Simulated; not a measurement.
## SiC: single-point calculation

SiC (F-43m, 4 atoms in the cell), computed with DFT, PBE, all-electron LAPW, scalar-relativistic, no spin polarisation.

It belongs to a series of runs on one base structure; here: bulk in the slab's orientation, LAPW. Figures and captions count atoms from 1; the log counts them from 0 in places.

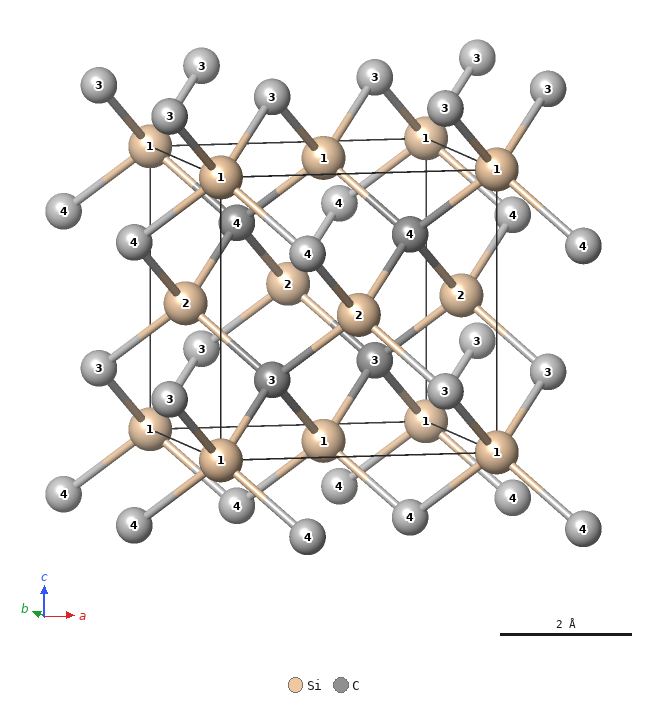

Fig. 1: The structure (ball-and-stick view of the cell 2 times as large as that of the calculation, set on its symmetry axes, seen slightly off an axis; neighbours outside the cell are drawn fainter; atoms are numbered from 1 in the order of the input).

Input file
```yaml
crystal:
  lattice:
    - [-2.1898574504, 2.1898574504, 0.0]
    - [0.0, 0.0, 4.3797149007]
    - [2.1898574504, 2.1898574504, 0.0]
  atoms:
    - { symbol: Si, position: [0.0, 0.0, 0.0] }
    - { symbol: Si, position: [0.5, 0.5, 0.5] }
    - { symbol: C, position: [0.0, 0.25, 0.5] }
    - { symbol: C, position: [0.5, 0.75, 0.0] }
kpoints:
  mp_grid: { grid: [8, 6, 8] }
scf:
  occupations: { method: fermi_dirac, width: 0.02 }
hamiltonian:
  xc: pbe
  pseudopotentials: { kind: all_electron, lapw: { basis_error: 0.001 } }
output:
  forces: true
  stress: true
  eigenvalues: true
```

Machine: 1 thread of Intel Xeon (Sapphire Rapids), 32 GiB of memory available, shared host.

Launch command:
```bash
dft run input.yaml --threads 1 --pin off --max-ram 3584MiB --backend cpu --events-out ev --progress --plain --runs-dir out
```

The program's output
```
LAPW: plane waves up to 9.515 Å⁻¹, error target 1.0e-3 eV per atom; small_component_spin mean_spin; C in spheres of 0.891 Å, 6 of its electrons in bands, Dirac shells []; Si in spheres of 1.006 Å, 12 of its electrons in bands, Dirac shells [] (how accurate: hamiltonian.pseudopotentials.lapw.basis_error, Limitations)
Engine: dft, x86_64-unknown-linux-gnu
Pseudopotentials: kind: all_electron
Pseudopotential: Si, LAPW, valence charge 12, lapw/all_electron/scalar/gaussian/Si, Koelling and Harmon's equation, gaussian nucleus
Pseudopotential: C, LAPW, valence charge 6, lapw/all_electron/scalar/gaussian/C, Koelling and Harmon's equation, gaussian nucleus
Functional definition: PBE
  parameter kappa = 0.804
  parameter beta = 0.06672455060314922
  exchange = pbe_x(kappa = kappa, mu = beta*pi^2/3)
  correlation = pbe_c(beta = beta)
Crystal: 4 atoms, lattice volume = 42.006 Å³
Basis set: ecut = 344.9333493556798 eV, 609 PW (Γ), exchange–correlation at level 2
Bands: 22, of which v1, the nominal top of the filled ones, is band 18 counted from 1 (17 counted from 0)
Symmetry: 16 space group operations
Space group: F-43m (ITA 216), of the structure as read, at distance tolerance 3.5e-5 Å
k-points: 60 of 384 (time reversal used)
Non-local potential: Si, projectors of the file, none
Non-local potential: C, projectors of the file, none
Initial density: superposition of atomic densities (chi_scale 0.1, normalization cell, long waves kept (reshape's long-wave potential 0.00 eV rms))
Initial wavefunctions: plane waves of lowest kinetic energy (no species holds an atomic orbital)
Functional: x = pbe(κ = 0.804, μ = 0.2195149727645171), c = pbe(β = 0.06672455060314922)
iter 1 solved again at ethr=2.66e-2 eV; its pass at ethr=1.00e-1 eV (dr2=9.56e0 eV) is discarded
SCF iter   1: F=—  HF=-17862.677171 eV  |F-HF|=—  |Δ(HF+E_count)|=         —  Δρ=1.38e-1  dr2=9.57e0  ethr=2.66e-2  ⟨swp⟩=2.0  Hψ=9269  notcnv=0
preconditioner: auto → none  [insulator: Δε(μ)=3.468 eV  Ē_g=12.741 eV  σ=0.020 eV  W_gap=1.00  n_scr=14 (ndim 8)  ℏωp=22.9 eV  f_vac=0.000  D(μ)=0.00/eV (n_scr^D=0)  ε∞_Penn≈4.2]
iter 2 solved again at ethr=1.07e-3 eV; its pass at ethr=2.66e-2 eV (dr2=3.86e-1 eV) is discarded
SCF iter   2: F=—  HF=-17859.285991 eV  |F-HF|=—  |Δ(HF+E_count)|=    3.39e0  Δρ=3.74e-2  dr2=3.89e-1  ethr=1.07e-3  ⟨swp⟩=2.1  Hψ=6951  notcnv=0
SCF iter   3: F=—  HF=-17859.079242 eV  |F-HF|=—  |Δ(HF+E_count)|=         —  Δρ=1.66e-2  dr2=7.23e-2  ethr=1.07e-3  ⟨swp⟩=3.0  Hψ=4061  notcnv=0
the basis was enlarged: its passes take 377.0 KiB over the memory plan, 1 of 1 planned eigensolver slots
SCF iter   4: F=—  HF=-17859.074942 eV  |F-HF|=—  |Δ(HF+E_count)|=   4.30e-3  Δρ=1.12e-3  dr2=4.50e-4  ethr=2.01e-4  ⟨swp⟩=2.0  Hψ=3540  notcnv=0
SCF iter   5: F=—  HF=-17859.074995 eV  |F-HF|=—  |Δ(HF+E_count)|=   5.32e-5  Δρ=1.89e-4  dr2=7.30e-6  ethr=1.25e-6  ⟨swp⟩=3.0  Hψ=3715  notcnv=0
SCF iter   6: F=—  HF=-17859.075007 eV  |F-HF|=—  |Δ(HF+E_count)|=   1.20e-5  Δρ=5.38e-5  dr2=8.08e-7  ethr=2.03e-8  ⟨swp⟩=3.0  Hψ=3783  notcnv=0
SCF iter   7: F=-17859.075007 eV  HF=-17859.075007 eV  |F-HF|=5.50e-9  |Δ(HF+E_count)|=   2.73e-7  Δρ=5.04e-6  dr2=5.63e-9  ethr=2.24e-9  ⟨swp⟩=3.0  Hψ=3679  notcnv=0
SCF 1 converged in 7 iterations: F = -17859.075007 eV  dr2 = 5.63e-9
```

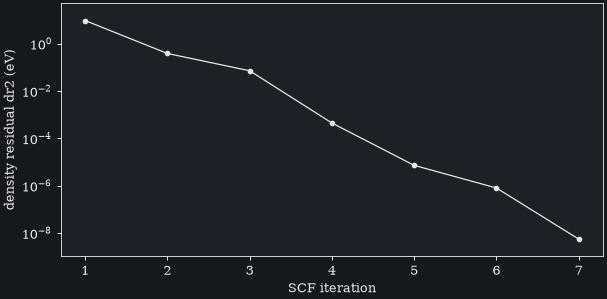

Fig. 2: Convergence of the self-consistent field: density residual dr2 against the SCF iteration. The residual falls at every step.

```
SCF converged after 7 iterations
Free energy (F): -17859.075007 eV
Harris-Foulkes:  -17859.075007 eV  (|F-HF|=5.50e-9)
Internal energy: -17859.075007 eV  (E = F + TS)
E sigma→0 (E₀):  -17859.075007 eV
Fermi energy:    11.243141 eV
--- Per-component energies (eV) ---
  E_band       = -2372.011232
  E_kinetic    = 17895.218170
  E_xc         = -1434.437602
  E_electrostatic = -34319.855575  (all electrons and nuclei)
  E_smearing   = -0.000000  (= −TS)
  E_closure    = 0.000000  (closes the sum)
  E_atoms      = -17828.979414  (free atoms, spherical and without spin; not in F)
  Σ components = -17859.075007   (vs F -17859.075007, Δ=0.00e0)
  Basis errors (estimates in eV, not in F): energy 5.4e-4 per atom: plane waves 4.9e-4 (3.0e-4 summed), levels above the bands 1.4e-142, relativity 2.1e-8, radial functions 5.6e-5, core shells 1.0e-13; eigenvalues (radial functions only) 4.0e-6; not estimated: angular momenta, meshes, grids; target (lapw.basis_error) 1.0e-3; muffin-tin radii C 0.891 Å, Si 1.006 Å
--- Forces (eV/Å), atoms counted from 1 ---
  atom   1  Si    -0.00000000     0.00000000    -0.00000000
  atom   2  Si    -0.00000000     0.00000000    -0.00000000
  atom   3  C      0.00000000     0.00000000     0.00000000
  atom   4  C      0.00000000     0.00000000     0.00000000
  max |Σ_I F_I| component: 2.78e-17 eV/Å
--- Stress (GPa, compression-positive) ---
        0.032572       0.000000       0.000000
        0.000000       0.032572       0.000000
        0.000000       0.000000       0.005903
  P = ⅓ Tr σ = 0.0237 GPa (0.237 kbar)
--- Band table (eV; the first three rows and the last of 60) ---
  k-point 0: bands = ["-253.0791", "-253.0791", "-122.6471", "-122.6470", "-78.6906", "-78.6898", "-78.6898", "-78.6892", "-78.6891", "-78.6891", "-4.7344", "0.2140", "2.8014", "7.3951", "7.3951", "10.5538", "10.5539", "10.5539", "11.9256", "14.8232", "16.6025", "17.7543"]
  k-point 1: bands = ["-253.0791", "-253.0791", "-122.6471", "-122.6470", "-78.6906", "-78.6898", "-78.6897", "-78.6892", "-78.6892", "-78.6891", "-4.5332", "0.2630", "2.9556", "6.3766", "7.5460", "9.6432", "10.1505", "10.5300", "12.6548", "15.7942", "17.0095", "17.6903"]
  k-point 2: bands = ["-253.0791", "-253.0791", "-122.6471", "-122.6470", "-78.6904", "-78.6900", "-78.6896", "-78.6896", "-78.6894", "-78.6892", "-3.9384", "0.2091", "3.3129", "5.0848", "7.8673", "7.9800", "9.0701", "10.3939", "13.6489", "17.5221", "17.6926", "18.2126"]
  k-point 59: bands = ["-253.0791", "-253.0791", "-122.6470", "-122.6470", "-78.6902", "-78.6902", "-78.6901", "-78.6901", "-78.6898", "-78.6898", "0.4373", "0.4373", "3.5497", "3.5497", "5.6331", "5.6331", "5.9238", "5.9238", "15.7411", "15.7411", "19.8441", "19.8441"]
```

Key numbers

| quantity | value |
| --- | --- |
| outcome | converged |
| space group (tolerance 0.01 Å) | F-43m (216) |
| electrons in bands (core shells apart) | 36 |
| free energy | −17859.0750 eV |
| Fermi energy | 11.243 eV |
| gap on the k-point mesh | 1.37 eV |
| pressure | 0.02 GPa |
| largest force (length of the vector) | under 0.001 eV/Å |
| wall time | 20 s |
| peak memory | 0.41 GiB |
